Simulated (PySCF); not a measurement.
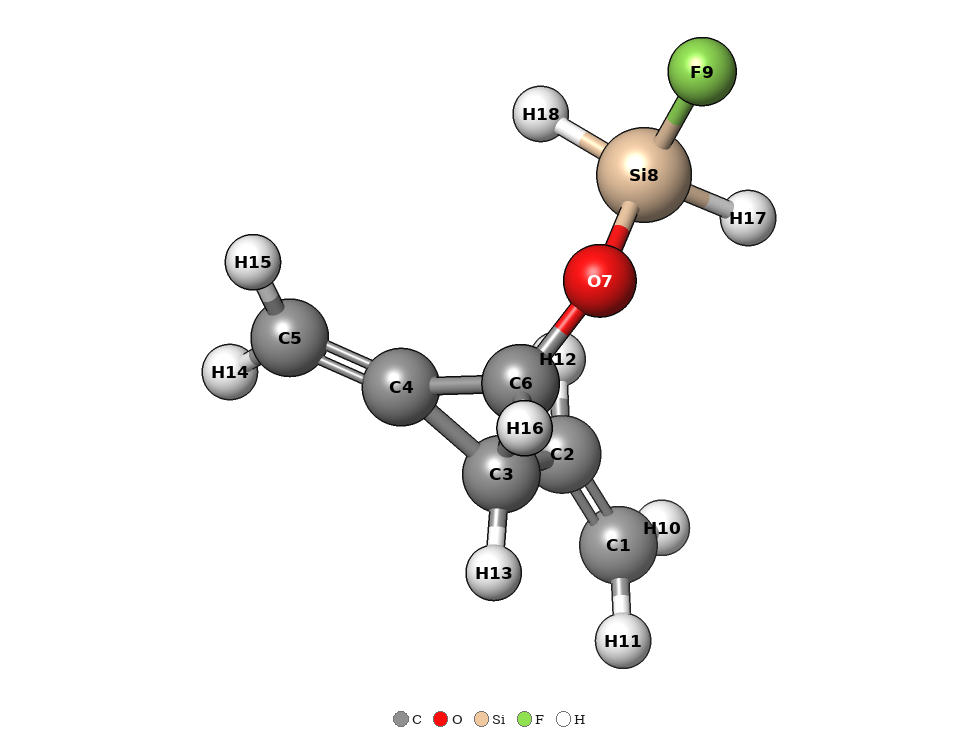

The geometry was computed by an optimisation with GFN2-xTB. No frequency run is at hand to confirm it as a minimum. Electric field gradients from the ground-state density, PBE0/pcSseg-1 (PySCF 2.14.0), non-relativistic apart from any core potentials.

Give the largest field-gradient component, the quadrupole coupling constant and the asymmetry for 17O at O7 (Q = −25.6 mb), 2H at H10 (Q = 2.86 mb), 2H at H11 (Q = 2.86 mb).

| atom | V_zz (a.u.) | e²qQ/h (MHz) | η |
| --- | --- | --- | --- |
| O7 | 1.730 | −10.40 | 0.35 |
| H10 | 0.339 | 0.228 | 0.05 |
| H11 | 0.336 | 0.225 | 0.06 |

The geometry is semi-empirical. Around Si such bond lengths and angles can be off by a tenth of an ångström or more and by several degrees, and values that hang on the shape move with them.

Time and hardware: the PBE0/pcSseg-1 NMR shielding run behind this (18 atoms in its input) took 81 s on one thread of Arm Neoverse N1, with a peak memory of 0.93 GiB. The host was shared with other jobs.
